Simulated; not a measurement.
# Pt(110) + 4 layers Ag(110) / 4.0 Å vacuum / Pt(110): current against voltage

Aim: the current through Pt(110) + 4 layers Ag(110) / 4.0 Å vacuum / Pt(110) against voltage, with the density solved under bias.

Method: plane-wave DFT, PBE, PAW files; density and current solved under bias between two reservoirs (Landauer), atoms on ideal sites.

## (1) Set-up

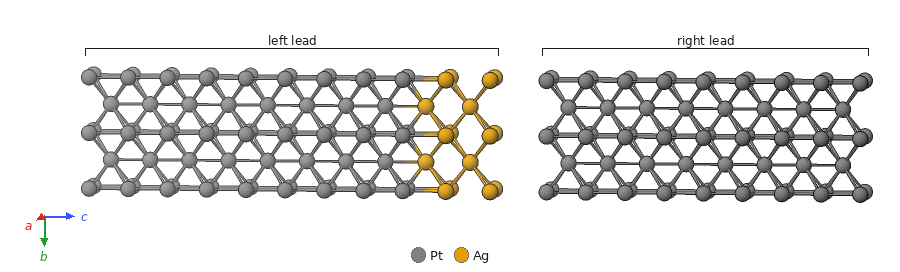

The starting structure, seen from the side, with the c axis across the page (platinum grey, silver orange). 1×2×1 cells are drawn. Some periodic images of atoms are drawn too.

The cell holds 38 atoms: 34 Pt and 4 Ag. Cell: a = 2.773 Å, b = 3.922 Å, c = 68.553 Å, α = 90.0°, β = 90.0°, γ = 90.0°. It derives from Pt and Ag. Regions: left lead, 21 atoms (17 Pt and 4 Ag); right lead, 17 atoms (17 Pt). Vacuum lies along c.

## (2) Current against voltage

The density is solved on a 7×5 mesh with one point along the slab's normal, since vacuum closes the cell; the transmission takes a finer 16×12 mesh, because tunnelling weighs small parts of the zone. The current is taken at 300 K, and the energy step of 0.036 eV resolves that Fermi function; the density is filled with the wider smearing of 0.1 eV, which the coarser mesh needs. The outer part of each lead acts as a reservoir. Both signs of the bias are run because the two electrodes differ.

Input file input.yaml:

```yaml
crystal:
  lattice:
    - [2.7731313745, 0.0, 0.0]
    - [0.0, 3.9218, 0.0]
    - [0.0, 0.0, 68.552609737]
  atoms:
    - { symbol: Pt, position: [0.0, 0.0, 0.1021113569] }
    - { symbol: Pt, position: [0.5, 0.5, 0.1223376574] }
    - { symbol: Pt, position: [0.0, 0.0, 0.142563958] }
    - { symbol: Pt, position: [0.5, 0.5, 0.1627902585] }
    - { symbol: Pt, position: [0.0, 0.0, 0.1830165591] }
    - { symbol: Pt, position: [0.5, 0.5, 0.2032428596] }
    - { symbol: Pt, position: [0.0, 0.0, 0.2234691601] }
    - { symbol: Pt, position: [0.5, 0.5, 0.2436954607] }
    - { symbol: Pt, position: [0.0, 0.0, 0.2639217612] }
    - { symbol: Pt, position: [0.5, 0.5, 0.2841480618] }
    - { symbol: Pt, position: [0.0, 0.0, 0.3043743623] }
    - { symbol: Pt, position: [0.5, 0.5, 0.3246006628] }
    - { symbol: Pt, position: [0.0, 0.0, 0.3448269634] }
    - { symbol: Pt, position: [0.5, 0.5, 0.3650532639] }
    - { symbol: Pt, position: [0.0, 0.0, 0.3852795644] }
    - { symbol: Pt, position: [0.5, 0.5, 0.405505865] }
    - { symbol: Pt, position: [0.0, 0.0, 0.4257321655] }
    - { symbol: Ag, position: [0.5, 0.5, 0.4472843403] }
    - { symbol: Ag, position: [0.0, 0.0, 0.4701623895] }
    - { symbol: Ag, position: [0.5, 0.5, 0.4930404386] }
    - { symbol: Ag, position: [0.0, 0.0, 0.5159184877] }
    - { symbol: Pt, position: [0.0, 0.0, 0.5742678345] }
    - { symbol: Pt, position: [0.5, 0.5, 0.594494135] }
    - { symbol: Pt, position: [0.0, 0.0, 0.6147204356] }
    - { symbol: Pt, position: [0.5, 0.5, 0.6349467361] }
    - { symbol: Pt, position: [0.0, 0.0, 0.6551730366] }
    - { symbol: Pt, position: [0.5, 0.5, 0.6753993372] }
    - { symbol: Pt, position: [0.0, 0.0, 0.6956256377] }
    - { symbol: Pt, position: [0.5, 0.5, 0.7158519382] }
    - { symbol: Pt, position: [0.0, 0.0, 0.7360782388] }
    - { symbol: Pt, position: [0.5, 0.5, 0.7563045393] }
    - { symbol: Pt, position: [0.0, 0.0, 0.7765308399] }
    - { symbol: Pt, position: [0.5, 0.5, 0.7967571404] }
    - { symbol: Pt, position: [0.0, 0.0, 0.8169834409] }
    - { symbol: Pt, position: [0.5, 0.5, 0.8372097415] }
    - { symbol: Pt, position: [0.0, 0.0, 0.857436042] }
    - { symbol: Pt, position: [0.5, 0.5, 0.8776623426] }
    - { symbol: Pt, position: [0.0, 0.0, 0.8978886431] }
kpoints:
  mp_grid: { grid: [7, 5, 1] }
hamiltonian:
  xc: pbe
scf:
  occupations: { method: fermi_dirac, width: 0.1 }
  max_iter: 80
output:
  current_voltage:
    leads: [[7, 9], [28, 30]]
    bias: [0.5, -0.5, 1.0, -1.0]
    kmesh: [16, 12]
    de: 0.036
    electrode_ends: [20, 21]
  write_potential: true
  write_density: true
  volumetric_format: npy
  elf: true
```

Command:

```bash
$ dft run input.yaml --threads 4 --pin off --max-ram 15360MiB --backend cpu --events-out ev --progress --plain --runs-dir out
```

Numbers of over 12 decimals in the logs are rounded to 6 here.

Log:

```text
Engine: dft, aarch64-unknown-linux-gnu
Pseudopotentials: kind: paw
Pseudopotential: Pt, paw, valence charge 18, recommended cutoff 420 eV (normal), Pt.paw
Pseudopotential: Ag, paw, valence charge 19, recommended cutoff 420 eV (normal), Ag.paw
Functional definition: PBE
  parameter kappa = 0.804
  parameter beta = 0.066725
  exchange = pbe_x(kappa = kappa, mu = beta*pi^2/3)
  correlation = pbe_c(beta = beta)
Crystal: 38 atoms, lattice volume = 745.555 Å³
Basis set: ecut = 420 eV, 14581 PW (Γ)
Bands: 413, of which v1, the nominal top of the filled ones, is band 344 counted from 1 (343 counted from 0)
Symmetry: 4 space group operations
Space group: Pmm2 (ITA 25), of the structure as read, at distance tolerance 9.1e-5 Å
k-points: 12 of 35
Non-local potential: Pt, projectors of the file, l = 0: 3, l = 1: 2, l = 2: 2, l = 3: 1
Non-local potential: Ag, projectors of the file, l = 0: 3, l = 1: 2, l = 2: 2, l = 3: 1
PAW form: soft (Blöchl's): semilocal exchange-correlation on the pseudo side does not see the compensation charge
PAW one-centre angular grid: Pt, 590 points (default); XC on 64 Gauss nodes
PAW one-centre angular grid: Ag, 590 points (default); XC on 64 Gauss nodes
Initial density: superposition of atomic densities (neutral atoms: chi_scale 0, normalization atom), corrected by the library's trained network
Initial wavefunctions: pseudopotential atomic-orbital guess
Functional: x = pbe(κ = 0.804, μ = 0.219515), c = pbe(β = 0.066725)
SCF iter   1: F=—  HF=-456141.401580 eV  |F-HF|=—  |Δ(HF+E_count)|=         —  Δρ=2.60e-2  dr2=9.57e2  ethr=1.77e-3  ⟨swp⟩=6.8  Hψ=18569  notcnv=0  defer=333
preconditioner: auto → LDOS  [metal: Δε(μ)=0.004 eV  Ē_g=8.377 eV  σ=0.100 eV  W_gap=0.01  n_scr=214 (ndim 8)  ℏωp=26.6 eV  f_vac=0.197  D(μ)=56.75/eV (n_scr^D=650)  β→1.0]
SCF iter   2: F=—  HF=-456140.600161 eV  |F-HF|=—  |Δ(HF+E_count)|=   8.01e-1  Δρ=8.23e-3  dr2=2.65e1  ethr=1.77e-3  ⟨swp⟩=1.6  Hψ=5726  notcnv=0  defer=409
SCF iter   3: F=—  HF=-456140.555771 eV  |F-HF|=—  |Δ(HF+E_count)|=   4.44e-2  Δρ=1.46e-3  dr2=1.54e-1  ethr=1.77e-3  ⟨swp⟩=1.2  Hψ=4502  notcnv=0  defer=409
SCF iter   4: F=—  HF=-456140.555756 eV  |F-HF|=—  |Δ(HF+E_count)|=   1.42e-5  Δρ=6.57e-4  dr2=2.08e-2  ethr=2.24e-5  ⟨swp⟩=1.4  Hψ=4706  notcnv=0  defer=443
SCF iter   5: F=—  HF=-456140.555683 eV  |F-HF|=—  |Δ(HF+E_count)|=   7.30e-5  Δρ=2.68e-4  dr2=1.92e-3  ethr=3.03e-6  ⟨swp⟩=2.0  Hψ=5348  notcnv=0  defer=443
SCF iter   6: F=—  HF=-456140.555678 eV  |F-HF|=—  |Δ(HF+E_count)|=   4.96e-6  Δρ=1.01e-4  dr2=3.58e-4  ethr=2.79e-7  ⟨swp⟩=2.0  Hψ=6656  notcnv=0  defer=443
SCF iter   7: F=—  HF=-456140.555660 eV  |F-HF|=—  |Δ(HF+E_count)|=   1.81e-5  Δρ=4.37e-5  dr2=5.44e-5  ethr=5.21e-8  ⟨swp⟩=1.7  Hψ=5247  notcnv=0  defer=443
[...]
bias -1 V, iteration 11: dr2 4.58e-7 eV, mean Fermi level 16.5274 eV
bias -1 V, iteration 12: dr2 1.40e-7 eV, mean Fermi level 16.5274 eV
bias -1 V, iteration 13: dr2 9.25e-8 eV, mean Fermi level 16.5274 eV
transmission: 316 of 3150 steps passed
transmission: 632 of 3150 steps passed
[...]
transmission: 3150 of 3150 steps passed
WARN: The output density's exchange-correlation potential varies sharply where the density is thin. Do not read a vacuum level from v_tot or v_xc, or from such a field of the output density. On a cell that repeats whose density bears no net charge and no dipole along the vacuum's axis use v_es (v_loc + v_h of the components); under efield.dipole_correction with no amplitude use v_es + v_field, which holds any externa [...]
SCF converged after 11 iterations
Free energy (F): -456140.553549 eV
Harris-Foulkes:  -456140.553549 eV  (|F-HF|=2.17e-8)
Internal energy: -456138.606032 eV  (E = F + TS)
E sigma→0 (E₀):  -456139.579791 eV
Entropy (-TS):   -1.947517 eV (-51.250 meV/atom)
Fermi energy:    16.492378 eV
--- Per-component energies (eV) ---
  E_band       = -9512.411535
  E_kinetic    = 23804.617508
  E_local      = -1316761.897805  (includes V_loc(G=0)·N_el)
  E_nonlocal   = 7119.857653
  E_hartree    = 649511.077379
  E_xc         = -9642.396591
  E_vxc        = -11239.128335  (∫ρ·V_xc dr)
  E_paw        = -337046.942857  (= ΣΔE_a)
  E_vpaw       = -11458.081444  (= ΣTr[D̂ρ^β])
  E_aug_tail   = 0.008106  (compensation charges beyond the density's cutoff)
  E_ewald      = 526877.070574
  E_smearing   = -1.947517  (= −TS)
  E_closure    = -0.000000  (closes the sum)
  Σ components = -456140.553549   (vs F -456140.553549, Δ=0.00e0)
--- Band table (eV; the first three rows and the last of 12) ---
  k-point 0: bands = [... 340 lower, 16.0950, 16.2842, 16.2925, 16.3109, 16.3386, 16.3443, 16.4406, 16.4547, ... 65 higher]
  k-point 1: bands = [... 340 lower, 16.1026, 16.1970, 16.2277, 16.2363, 16.2641, 16.2847, 16.4494, 16.4755, ... 65 higher]
  k-point 2: bands = [... 340 lower, 16.0031, 16.0427, 16.0469, 16.1573, 16.1734, 16.1845, 16.1922, 16.2036, ... 65 higher]
  k-point 11: bands = [... 340 lower, 16.7025, 16.7108, 16.7158, 16.7314, 16.7410, 16.9819, 17.1539, 17.7374, ... 65 higher]
--- Current–voltage curve ---
  leads      : [7, 9] from 7.00 to 29.19 and [28, 30] from 39.37 to 61.55 Å, reservoirs outside 21.12 and 47.43
  electrodes : end at 35.37 and 39.37 Å
  density    : 431 bands, filled at a thermal energy of 1.000e-1 eV; current at 300 K
  bias (V)   current (A)   every other point   every other energy   edges, levels   drop (V)   electrons moved   misfit (meV)   iterations
        +0      0.0000e0            0.0000e0             0.0000e0        0.0000e0     +0.000            0.00e0           62.5   9
      +0.5     1.1266e-5           1.1086e-5            1.1263e-5       1.9940e-7     +0.475           1.07e-2           64.2   12
      -0.5    -1.4844e-5          -1.4110e-5           -1.4877e-5       2.6080e-7     -0.466          -9.76e-3           62.4   9
        +1     2.1782e-5           2.1263e-5            2.1780e-5       1.7783e-7     +0.953           2.24e-2           64.3   11
        -1    -2.8535e-5          -2.7869e-5           -2.8531e-5       1.0073e-7     -0.932          -1.91e-2           62.9   13
  At 0 V the conductance is 2.7396e-5 S, 2.5190e14 S/m².
```

Elapsed: 85 min, on 4 threads of Arm Neoverse V1, shared host; peak memory 8.1 GiB; 5.3 h of CPU time.

The column dr2 measures how far the density is from self-consistency, as an energy; F and HF (Harris–Foulkes) agree once it is small.

Numbers from this step:

| Item | Value |
| --- | --- |
| free energy | -456140.5535 eV |
| energy at zero smearing | -456139.5798 eV |
| Fermi energy | 16.49 eV |
| conductance at 0 V | 2.52e14 S/m² |
| conductance at 0 V per cell | 0.3536 G₀ |
| current at 0.5 V | 1.13e-5 A |
| voltage drop at 0.5 V | 0.4747 V |
| current at -0.5 V | -1.48e-5 A |
| voltage drop at -0.5 V | -0.4656 V |
| current at 1 V | 2.18e-5 A |
| voltage drop at 1 V | 0.9527 V |
| current at -1 V | -2.85e-5 A |
| voltage drop at -1 V | -0.9323 V |
| cell area | 10.88 Å² |
| I/V at the lowest positive bias, per cell | 0.2908 G₀ |

Cell area 10.876 Å². The current through one cell, I by bias:

| bias (V) | current through one cell, I (μA) |
| --- | --- |
| -1.000 | -28.5 |
| -0.500 | -14.8 |
| 0.000 | 0 |
| 0.500 | 11.3 |
| 1.000 | 21.8 |

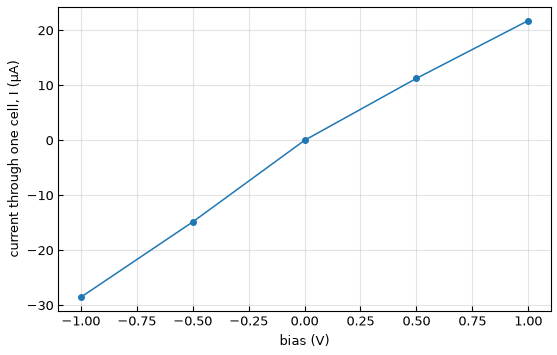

Current through one cell, I, plotted against bias.

Curves for up to five of the biases; the window between the two Fermi levels is ±V/2. Table of transmission per spin, zone mean by energy, zero at the mean Fermi level; read off at these points:

| energy (eV) | 0 V | 0.5 V | -0.5 V | 1 V | -1 V |
| --- | --- | --- | --- | --- | --- |
| -0.60 | - | - | - | 0.259 | 0.297 |
| -0.50 | - | 0.282 | 0.332 | 0.270 | 0.322 |
| -0.40 | - | 0.316 | 0.353 | 0.213 | 0.350 |
| -0.32 | - | 0.325 | 0.364 | 0.217 | 0.350 |
| -0.20 | 0.392 | 0.298 | 0.389 | 0.243 | 0.374 |
| -0.04 | 0.368 | 0.285 | 0.405 | 0.266 | 0.381 |
| 0.00 | 0.360 | 0.286 | 0.395 | 0.284 | 0.396 |
| 0.20 | 0.285 | 0.299 | 0.363 | 0.321 | 0.399 |
| 0.36 | - | 0.321 | 0.281 | 0.332 | 0.376 |
| 0.40 | - | 0.310 | 0.273 | 0.332 | 0.357 |
| 0.54 | - | 0.317 | 0.281 | 0.351 | 0.309 |
| 0.60 | - | - | - | 0.339 | 0.279 |

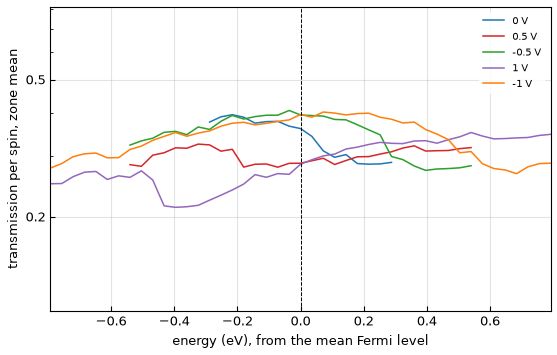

Transmission per spin, zone mean, plotted against energy.

Table of open channels of the leads at 0 V, zone mean by energy, zero at the Fermi level:

| energy (eV) | channels left | channels right |
| --- | --- | --- |
| -0.288 | 3.29 | 3.29 |
| -0.252 | 3.27 | 3.27 |
| -0.216 | 3.38 | 3.38 |
| -0.180 | 3.36 | 3.36 |
| -0.144 | 3.41 | 3.39 |
| -0.108 | 3.16 | 3.14 |
| -0.072 | 3.12 | 3.12 |
| -0.036 | 3.05 | 3.02 |
| 0.000 | 3.04 | 3.04 |
| 0.036 | 2.79 | 2.80 |
| 0.072 | 2.57 | 2.57 |
| 0.108 | 2.34 | 2.34 |
| 0.144 | 2.18 | 2.16 |
| 0.180 | 2.01 | 1.98 |
| 0.216 | 1.96 | 1.96 |
| 0.252 | 1.94 | 1.94 |
| 0.288 | 1.84 | 1.84 |

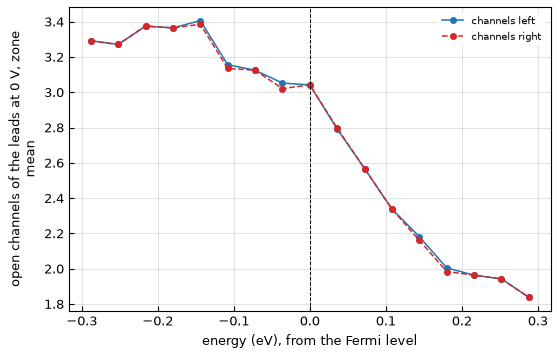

Open channels of the leads at 0 V, zone mean against energy.

The Hartree potential energy less that at 0 V, planar mean by z:

| z (Å) | 0.5 V (eV) | -0.5 V (eV) | 1 V (eV) | -1 V (eV) |
| --- | --- | --- | --- | --- |
| 5 | 0.205 | -0.202 | 0.411 | -0.405 |
| 10 | 0.235 | -0.235 | 0.471 | -0.469 |
| 15 | 0.230 | -0.228 | 0.461 | -0.456 |
| 20 | 0.221 | -0.222 | 0.444 | -0.442 |
| 25 | 0.222 | -0.222 | 0.443 | -0.443 |
| 30 | 0.200 | -0.196 | 0.398 | -0.389 |
| 35 | 0.157 | -0.146 | 0.325 | -0.280 |
| 40 | -0.245 | 0.233 | -0.496 | 0.447 |
| 45 | -0.252 | 0.243 | -0.510 | 0.490 |
| 50 | -0.255 | 0.249 | -0.511 | 0.498 |
| 55 | -0.261 | 0.260 | -0.521 | 0.520 |
| 60 | -0.264 | 0.264 | -0.527 | 0.529 |
| 65 | -0.170 | 0.174 | -0.342 | 0.346 |

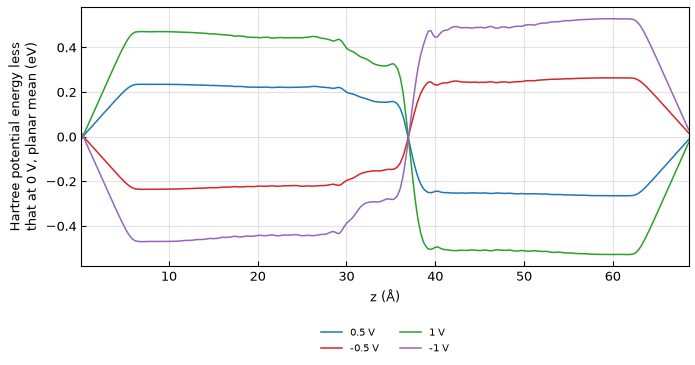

Hartree potential energy less that at 0 V, planar mean, plotted against z.

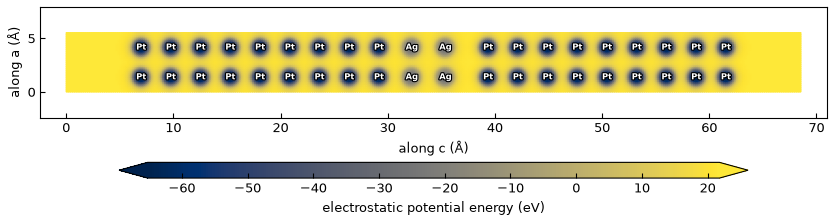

Electrostatic potential energy in the ca plane at fractional y = 0.000, with atoms of Pt and Ag within 0.2 Å of it. With pseudopotentials it is smooth inside the atoms' cores, unlike the true potential. The map starts off the cell's origin, so that atoms lie inside it.

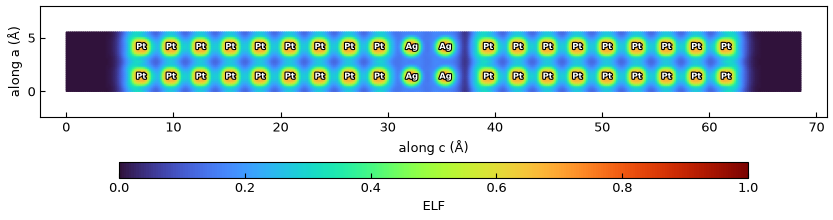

ELF in the ca plane at fractional y = 0.000, with atoms of Pt and Ag within 0.2 Å of it. It is the smooth field of the valence electrons, not physical close to the nuclei. The map starts off the cell's origin, so that atoms lie inside it.

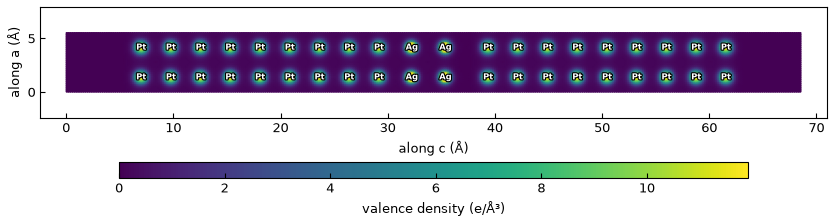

Valence density in the ca plane at fractional y = 0.000, with atoms of Pt and Ag within 0.2 Å of it. It is the smooth field of the valence electrons, not physical close to the nuclei. The map starts off the cell's origin, so that atoms lie inside it.

The biased cycles converged, and the potential of a lead differs from one period to the next by at most 64 meV, more than the few hundredths of an eV wanted.

By hand: at 1 V the transmission averages 0.280 per spin between −V/2 and V/2, so I ≈ G0 T V = 7.748×10⁻⁵ S × 0.280 × 1 V = 2.2e-5 A, against 2.2e-5 A from the program's sum.

## (3) Slope of the curve

This step: plane-wave DFT, PBE, PAW files; density and current solved under bias between two reservoirs (Landauer), differences of the sweep.

The dI/dV by differences by bias:

| bias (V) | dI/dV by differences (G0 a cell) |
| --- | --- |
| -0.750 | 0.353 |
| -0.250 | 0.383 |
| 0.250 | 0.291 |
| 0.750 | 0.271 |

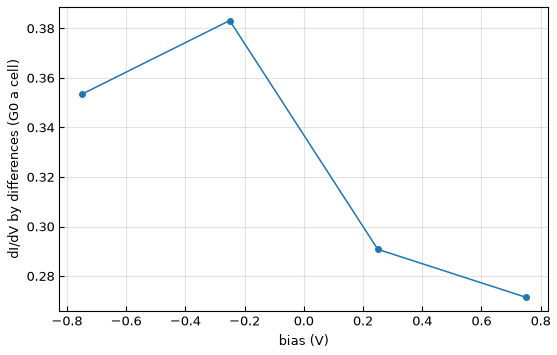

dI/dV by differences against bias.

Rectification, by row:

| \|V\| (V) | I(+V) / \|I(-V)\| |
| --- | --- |
| 0.5 | 0.759 |
| 1 | 0.7634 |

## (4) Results

| Quantity | Value |
| --- | --- |
| conductance at 0 V | 2.5e14 S/m² |
| current density at -1 V | -2.62e14 A/m² |
| current density at -0.5 V | -1.36e14 A/m² |
| current density at 0.5 V | 1.04e14 A/m² |
| current density at 1 V | 2.00e14 A/m² |
| voltage drop at 1 V | 0.953 V |

What this shows: The junction passes 2.0e14 A/m² at 1 V and has a conductance of 2.5e14 S/m² at 0 V. With 0.35 G0 per surface cell the junction lies between tunnelling and contact. 95.3 % of the bias falls between the cuts in the two leads at 1 V, the rest at the reservoirs. From 0.5 to 1 V in size, I/V changes by a factor of 0.97 on the positive branch (near linear) and 0.96 on the negative one (near linear). At ±1 V the current is 1.3 times larger when the upper lead has the higher Fermi level, and the half mesh gives the same sense (1.3). The leads' potential fails to repeat by up to 64 meV, more than the few hundredths of an eV wanted. On every other k-point the current differs by up to 4.9 % (at -0.5 V), a sign, though no proof, that the mesh serves. Spin-orbit coupling is left out, which matters for Pt. Ag(110) is compressed by 4.0 % in plane to fit Pt(110), at its own atomic volume.

[Logs are printed without paths, hosts, clocks, repeated set-up lines and the standing remarks that a program may print on its own settings, such as how far it seeks lower states.]

[Hosts, paths, dates, database ids (printed as entryN), source tags and the programs' standing remarks are cut or masked in the printed files.]
